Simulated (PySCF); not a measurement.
C3H5GeN2OP: excited-state calculation

C3H5GeN2OP, computed with TDDFT PBE0/def2-SVPD, vertical, gas phase, core orbitals frozen in the response (PySCF 2.14.0).

The geometry comes from this level: GFN2-xTB.

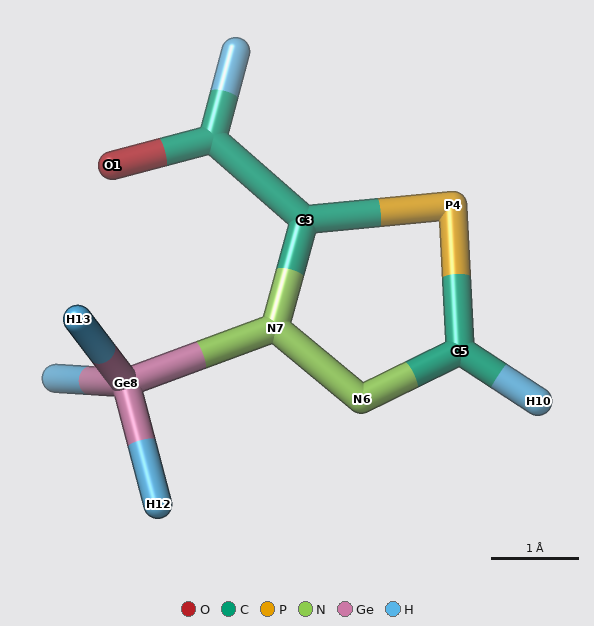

The structure (stick view, seen at a tilt; atoms are numbered from 1 in the order of the input). Sticks mark near contacts.

**The input**
```
{"job": {"kind": "uv", "xc": "PBE0", "basis": "def2-SVPD", "nstates": 6, "ntriplets": 2}, "charge": 0, "multiplicity": 1}
O     -1.843902     1.283992     0.423692
C     -0.731632     1.776101     0.347155
C      0.425993     0.981077     0.087149
P      2.108716     1.412186    -0.063265
C      2.374377    -0.300911    -0.333356
N      1.299702    -1.052361    -0.305367
N      0.219800    -0.351941    -0.074224
Ge    -1.422981    -1.263510    -0.012168
H     -0.572710     2.857548     0.475207
H      3.326798    -0.767988    -0.516200
H     -2.283953    -0.774203    -1.123402
H     -0.906661    -2.648269    -0.278896
H     -1.997935    -1.151234     1.355947
```

The first line tells a small driver script what to run in PySCF; the rest is the geometry in Å.

Machine: 1 CPU thread, shared host.

Launched with:
```bash
OMP_NUM_THREADS=1 python <driver script> task.json out
```

**Output**
```
coarse grid: 57152 points
cycle   1  E = -2718.9605322057  dE =  9.239e-01  |g| = 8.082e-01  |ddm| = 6.414e+00
cycle   2  E = -2718.4999623409  dE =  4.606e-01  |g| = 1.690e+00  |ddm| = 3.166e+00
cycle   3  E = -2719.0749390411  dE = -5.750e-01  |g| = 2.107e-01  |ddm| = 2.364e+00
cycle   4  E = -2719.0819049222  dE = -6.966e-03  |g| = 7.216e-02  |ddm| = 4.101e-01
cycle   5  E = -2719.0825644857  dE = -6.596e-04  |g| = 3.236e-02  |ddm| = 1.371e-01
cycle   6  E = -2719.0827867411  dE = -2.223e-04  |g| = 9.177e-03  |ddm| = 6.277e-02
cycle   7  E = -2719.0828064284  dE = -1.969e-05  |g| = 2.822e-03  |ddm| = 1.922e-02
cycle   8  E = -2719.0828084229  dE = -1.994e-06  |g| = 7.873e-04  |ddm| = 5.144e-03
final grid: 118640 points
cycle   9  E = -2719.0828052978  dE =  2.792e-07  |g| = 1.483e-03  |ddm| = 8.958e-03
cycle  10  E = -2719.0828035362  dE =  1.762e-06  |g| = 3.106e-03  |ddm| = 6.752e-03
cycle  11  E = -2719.0828058286  dE = -2.292e-06  |g| = 2.292e-04  |ddm| = 4.524e-03
cycle  12  E = -2719.0828058398  dE = -1.120e-08  |g| = 1.709e-05  |ddm| = 3.123e-04
cycle  13  E = -2719.0828058398  dE = -7.185e-11  |g| = 1.200e-05  |ddm| = 5.753e-05
```

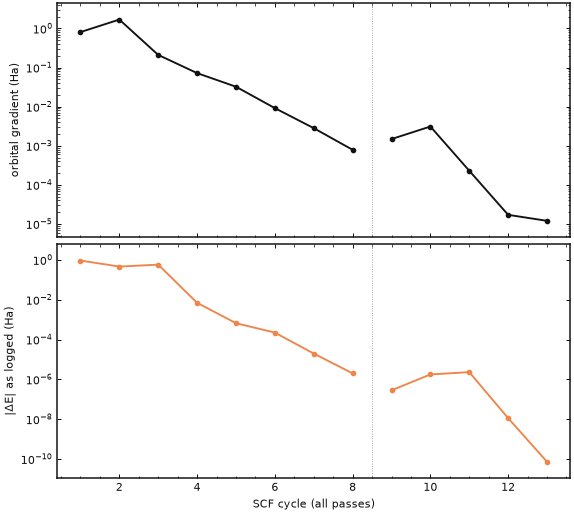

Convergence of the self-consistent field: orbital gradient and size of the energy change against the SCF cycle. The dotted line marks the change from a coarse to the final integration grid. The first 8 cycles use a coarse grid, the final grid takes over at cycle 9, and the field converges after 13 cycles in all.

```
converged SCF energy = -2719.0828058398

Static polarisability (au): isotropic 105.075, principal 69.090 109.376 136.759

Singlet excitations
state   eV       nm        f      main configurations
  1   3.7544    330.2   0.00076   H-2->L 0.49, H-1->L 0.48
  2   4.2081    294.6   0.00384   H-1->L 0.51, H-2->L 0.48
  3   4.4149    280.8   0.14247   H->L 0.90
  4   4.9423    250.9   0.12553   H-3->L 0.87
  5   5.3838    230.3   0.00219   H-4->L 0.98
  6   6.1329    202.2   0.00005   H-1->L+1 0.79, H-2->L+1 0.13

Triplet excitations (Tamm-Dancoff, eV): 2.9055 3.2906
```

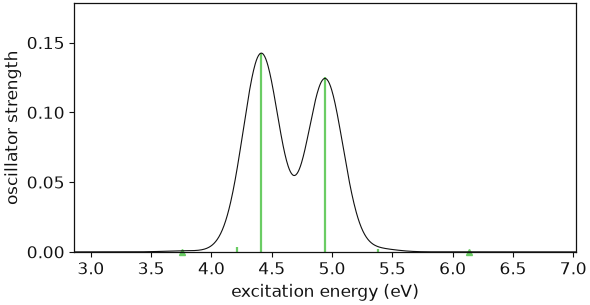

Computed excitations as sticks (degenerate states added up, dark ones marked on the axis), with a Gaussian envelope of 0.35 eV full width at half maximum, scaled to the tallest. Of the 6 states the lowest lies at 3.75 eV (f = 0.001); the strongest line is at 4.41 eV, or 281 nm (f = 0.142).

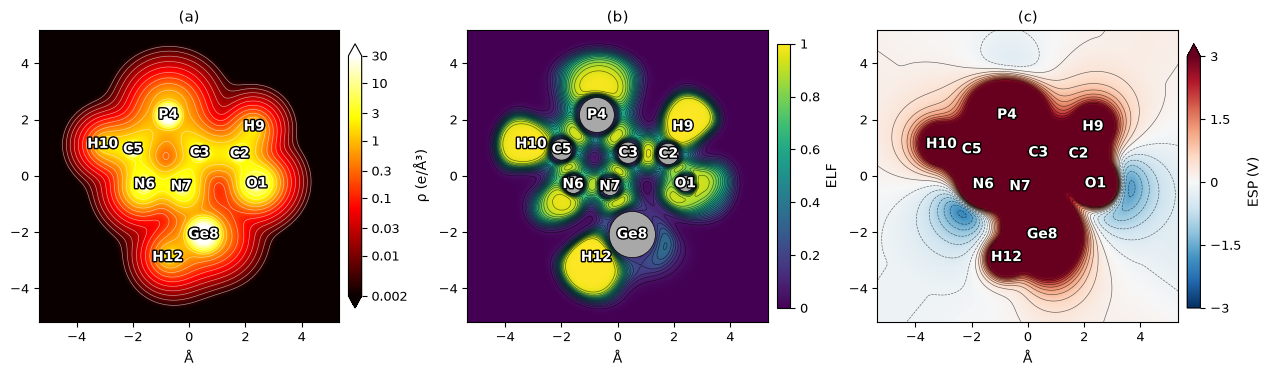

(a) total electron density; (b) electron localisation function; (c) electrostatic potential on the plane of atoms N6, N7 and Ge8. Grey discs, where drawn, cover atomic cores. Atoms in the plane: O, C, P, N, Ge and H. C–O (1.22 Å): ρ is about 3.2 e/Å³ halfway; the ELF peaks at about 0.85 between the atoms; a multiple bond by its length, whose ELF region spreads away from the axis. C–C (1.43 Å): ρ at the midpoint is about 2 e/Å³; the ELF peaks at about 0.95 between the atoms, which marks a covalent bond.

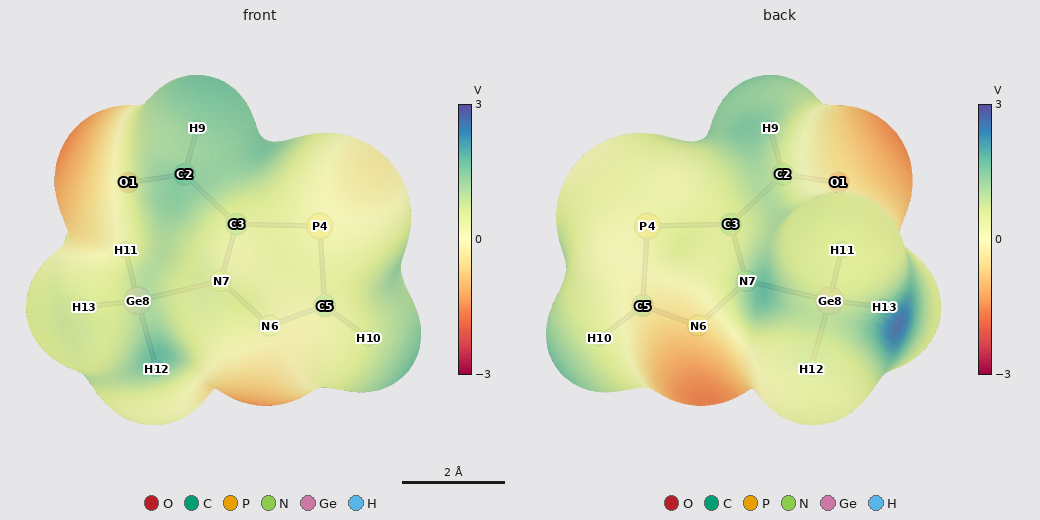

The molecular electrostatic potential painted on the density surface at 0.004 e/bohr³, seen at a tilt and from behind; the colour scale runs from red (negative) to blue (positive). Its dipole moment is 0.44 D.

**Key numbers**

```csv
quantity,value
outcome,converged
total energy,−2719.082806 hartree
HOMO,−7.58 eV
LUMO,−2.58 eV
dipole moment,0.44 D
mean polarisability,105.07 a.u.
lowest singlet excitation,3.75 eV
wall time,68 s
peak memory,0.98 GiB
```

**Notes**

Spin–orbit coupling is left out, which matters for the heavy atoms.

Hardware: one thread of Intel Xeon Platinum 8259CL. The machine was shared with other jobs.
